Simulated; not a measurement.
# Single-point calculation of Al₃Cu₂

- system: Al₃Cu₂ (5 atoms in the cell)
- method: DFT, r2SCAN, plane waves, PAW, no spin polarisation

The structure was made by swapping elements on the sites of another compound; it need not be a known phase. Some settings of this run were made unusual or wrong on purpose. Figures and captions count atoms from 1; the log counts them from 0 in places.

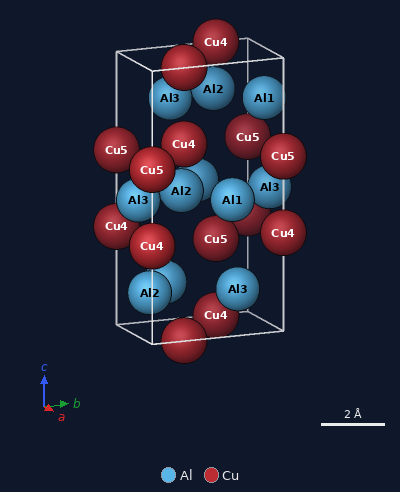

Fig. 1: The structure (spheres-only view of the cell 3 times as large as that of the calculation, set on its symmetry axes, seen slightly off an axis; atoms are numbered from 1 in the order of the input).

The input:
```yaml
crystal:
  lattice:
    - [2.7941166912, 1.6131840238, 2.9141227933]
    - [-2.7941166912, 1.6131840238, 2.9141227933]
    - [0.0, -3.2263680476, 2.9141227933]
  atoms:
    - { symbol: Al, position: [0.5, 0.1110583492, 0.8889416508] }
    - { symbol: Al, position: [0.8889416508, 0.5, 0.1110583492] }
    - { symbol: Al, position: [0.1110583492, 0.8889416508, 0.5] }
    - { symbol: Cu, position: [0.3599167208, 0.3599167208, 0.3599167208] }
    - { symbol: Cu, position: [0.6400832792, 0.6400832792, 0.6400832792] }
basis:
  ecutwfc: 500
kpoints:
  mp_grid: { grid: [1, 1, 1] }
hamiltonian:
  xc: r2scan
scf:
  occupations: { method: gaussian, width: 0.1 }
  max_iter: 80
output:
  forces: true
  eigenvalues: true
  stress: true
```

Command:
```bash
dft run input.yaml --threads 1 --pin off --max-ram 2560MiB --backend cpu --events-out ev --progress --plain --runs-dir out
```

Log:
```
Engine: dft, aarch64-unknown-linux-gnu
Pseudopotentials: kind: paw
Pseudopotential: Al, paw, valence charge 3, recommended cutoff 500 eV (meta_gga), Al.paw
Pseudopotential: Cu, paw, valence charge 19, recommended cutoff 500 eV (meta_gga), Cu.paw
Functional definition: r2SCAN
  parameter k0 = 0.174
  parameter k1 = 0.065
  parameter a1 = 4.9479
  exchange = r2scan_x(k0 = k0, k1 = k1, a1 = a1)
  correlation = r2scan_c
Crystal: 5 atoms, lattice volume = 78.811 Å³
Basis set: ecut = 500 eV, 1967 PW (Γ), exchange–correlation on 128×128×128 points (64 copies of the dense FFT grid, shifted against one another)
Bands: 29, of which v1, the nominal top of the filled ones, is band 24 counted from 1 (23 counted from 0)
Symmetry: 6 space group operations
Space group: R32 (ITA 155), of the structure as read, at distance tolerance 4.3e-5 Å
k-points: 1
Non-local potential: Al, projectors of the file, l = 0: 2, l = 1: 2, l = 2: 1
Non-local potential: Cu, projectors of the file, l = 0: 3, l = 1: 2, l = 2: 3, l = 3: 1
PAW form: soft (Blöchl's): semilocal exchange-correlation on the pseudo side does not see the compensation charge
PAW frozen core: Al, regenerated for the run's functional (the file was generated under x = pbe(κ = 0.804, μ = 0.2195149727645171), c = pbe(β = 0.06672455060314922))
PAW frozen core: Cu, regenerated for the run's functional (the file was generated under x = pbe(κ = 0.804, μ = 0.2195149727645171), c = pbe(β = 0.06672455060314922))
PAW one-centre angular grid: Al, 302 points (default); XC on 160 Gauss nodes
PAW one-centre angular grid: Cu, 590 points (default); XC on 160 Gauss nodes
Initial density: superposition of atomic densities (neutral atoms: chi_scale 0, normalization atom), corrected by the library's trained network
Initial wavefunctions: pseudopotential atomic-orbital guess
Functional: x = r2scan, c = r2scan; τ floored in thin density (d = 2e-4 eV/Å³)
SCF iter   1: F=—  HF=-14874.946288 eV  |F-HF|=—  |Δ(HF+E_count)|=         —  Δρ=2.21e-2  dr2=4.12e-1  dr2_τ=2.10e-2  ethr=1.77e-3  ⟨swp⟩=5.0  Hψ=121  notcnv=0
preconditioner: auto → Resta (q_TF=auto, 2.503 Å⁻¹)  ε∞=11.7  [insulator: Δε(μ)=0.953 eV  Ē_g=7.129 eV  σ=0.100 eV  W_gap=0.75  n_scr=20 (ndim 8)  ℏωp=23.3 eV  f_vac=0.000  D(μ)=17.98/eV (n_scr^D=370)  ε∞_Penn≈11.7]
SCF iter   2: F=—  HF=-14875.225374 eV  |F-HF|=—  |Δ(HF+E_count)|=   2.79e-1  Δρ=1.93e-2  dr2=2.07e-1  dr2_τ=1.50e-3  ethr=8.77e-4  ⟨swp⟩=2.0  Hψ=57  notcnv=0
SCF iter   3: F=—  HF=-14875.262717 eV  |F-HF|=—  |Δ(HF+E_count)|=   3.73e-2  Δρ=1.54e-2  dr2=1.90e-1  dr2_τ=8.87e-4  ethr=4.41e-4  ⟨swp⟩=2.0  Hψ=49  notcnv=0
SCF iter   4: F=—  HF=-14875.271288 eV  |F-HF|=—  |Δ(HF+E_count)|=   8.57e-3  Δρ=4.57e-3  dr2=2.09e-2  dr2_τ=1.03e-4  ethr=4.04e-4  ⟨swp⟩=2.0  Hψ=48  notcnv=0
SCF iter   5: F=—  HF=-14875.278470 eV  |F-HF|=—  |Δ(HF+E_count)|=   7.18e-3  Δρ=1.28e-3  dr2=9.98e-4  dr2_τ=2.41e-5  ethr=4.45e-5  ⟨swp⟩=2.0  Hψ=46  notcnv=0
SCF iter   6: F=—  HF=-14875.278575 eV  |F-HF|=—  |Δ(HF+E_count)|=   1.05e-4  Δρ=3.43e-4  dr2=6.59e-5  dr2_τ=7.37e-7  ethr=2.12e-6  ⟨swp⟩=2.0  Hψ=42  notcnv=0
SCF iter   7: F=—  HF=-14875.278627 eV  |F-HF|=—  |Δ(HF+E_count)|=   5.13e-5  Δρ=1.67e-4  dr2=1.93e-5  dr2_τ=1.11e-7  ethr=1.40e-7  ⟨swp⟩=3.0  Hψ=49  notcnv=0
SCF iter   8: F=—  HF=-14875.278625 eV  |F-HF|=—  |Δ(HF+E_count)|=   1.72e-6  Δρ=3.17e-5  dr2=4.17e-7  dr2_τ=3.51e-9  ethr=4.11e-8  ⟨swp⟩=2.0  Hψ=43  notcnv=0
SCF iter   9: F=-14875.278625 eV  HF=-14875.278625 eV  |F-HF|=3.85e-8  |Δ(HF+E_count)|=   2.35e-7  Δρ=1.35e-5  dr2=8.52e-8  dr2_τ=7.20e-10  ethr=2.13e-10  ⟨swp⟩=5.0  Hψ=127  notcnv=0
SCF 1 converged in 9 iterations: F = -14875.278625 eV  dr2 = 8.52e-8
  greatest PAW one-centre occupation: 1.000 electrons in one spin orbital (limit 2), on the Cu atom at site 4 (counted from 0), in its partial waves of l = 0
SCF converged after 9 iterations
Free energy (F): -14875.278625 eV
Harris-Foulkes:  -14875.278625 eV  (|F-HF|=3.85e-8)
Internal energy: -14875.188744 eV  (E = F + TS)
E sigma→0 (E₀):  -14875.233685 eV
Entropy (-TS):   -0.089881 eV (-17.976 meV/atom)
Fermi energy:    9.536163 eV
--- Per-component energies (eV) ---
  E_band       = -1016.775266
  E_kinetic    = 676.023594
  E_local      = -11982.530609  (includes V_loc(G=0)·N_el)
  E_nonlocal   = 806.432378
  E_hartree    = 5386.866213
  E_xc         = -279.534598
  E_vxc        = -345.945333  (∫ρ·V_xc dr)
  E_paw        = -4762.114716  (= ΣΔE_a)
  E_vpaw       = -966.948732  (= ΣTr[D̂ρ^β])
  E_aug_tail   = 0.000296  (compensation charges beyond the density's cutoff)
  E_vtau       = 22.433149  (kinetic-family band-sum trace: ∫τ·v_τ [+ j·A + Jᵃ·Aᵃ] dr)
  E_ewald      = -4719.548763
  E_core_change = -0.782540  (= ΣΔE_core)
  E_smearing   = -0.089881  (= −TS)
  E_closure    = 0.000000  (closes the sum)
  Σ components = -14875.278625   (vs F -14875.278625, Δ=0.00e0)
--- Forces (eV/Å), atoms counted from 1 ---
  atom   1  Al    -0.34509937     0.59772963     0.00000000
  atom   2  Al    -0.34509937    -0.59772963    -0.00000000
  atom   3  Al     0.69019873     0.00000000     0.00000000
  atom   4  Cu    -0.00000000     0.00000000    -1.36146594
  atom   5  Cu    -0.00000000     0.00000000     1.36146594
  max |Σ_I F_I| component: 2.22e-16 eV/Å
--- Stress (GPa, compression-positive) ---
       31.899563       0.000000       0.000000
        0.000000      31.899563      -0.000000
        0.000000      -0.000000     -10.730224
  P = ⅓ Tr σ = 17.6896 GPa (176.896 kbar)
--- Band table (eV) ---
  k-point 0: bands = ["-107.8871", "-107.8828", "-63.7299", "-63.6832", "-63.6709", "-63.6709", "-63.6682", "-63.6682", "-0.8464", "4.6064", "4.6064", "5.0286", "5.0286", "5.1382", "5.6205", "5.6205", "5.7274", "5.8222", "5.8222", "7.3672", "8.1891", "8.4753", "8.4753", "9.5839", "9.5839", "13.7287", "14.0494", "14.0494", "14.9716"]
```

Outcome:

```tsv
quantity	value
outcome	converged
space group (tolerance 0.01 Å)	R32 (155)
electrons treated	47
free energy	−14875.2786 eV
Fermi energy	9.536 eV
gap on the k-point mesh	none (metallic)
pressure	17.69 GPa
largest force (length of the vector)	1.361 eV/Å
hardware	1 thread of Arm Neoverse V2, 24 GiB of memory available, shared host
wall time	2 s
peak memory	0.4 GiB
```

This input holds a deliberate fault: one k-point for a small cell (`kpoints.mp_grid.grid`). One point cannot sample the zone of a small cell. The program still converged, but the numbers can't be taken as results for the intended system.
